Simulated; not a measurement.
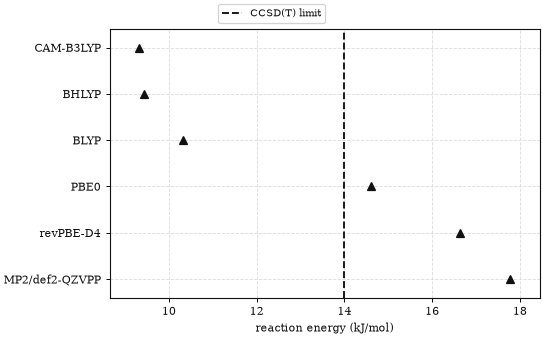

Electronic reaction energy of C₂H₈GaN (CC[NH][GaH2]) + GaHOClF ([OH][Ga]([F])[Cl]) → C₂H₅ClFGaO (CC[O][Ga]([F])[Cl]) + GaNH₄ ([NH2][GaH2]) (SMILES in brackets) at several levels (functionals in def2-TZVPP unless a basis is named), isolated molecules at PBE0-D4 triple-zeta geometries, minima by their frequencies, no zero-point or thermal terms. The line is frozen-core CCSD(T) at the basis limit (MP2 extrapolated from triple and quadruple zeta, plus CCSD(T) less MP2 in a smaller set). No dispersion term is added to CAM-B3LYP, BHLYP, BLYP and PBE0. The distance of MP2/def2-QZVPP to the limit includes basis error.

### Which level comes closest to the line (CCSD(T) limit), and which misses most?

Closest PBE0 (14.6 kJ/mol), against 14.0 kJ/mol; farthest CAM-B3LYP (9.3 kJ/mol).

### What range do the values span, the line included?

From 9.3 kJ/mol (CAM-B3LYP) to 17.8 kJ/mol (MP2/def2-QZVPP).

Note: no scalar relativity up to krypton; outer-core shells are correlated without core-valence functions, which makes the correlated values less sure; one conformer of each flexible molecule.
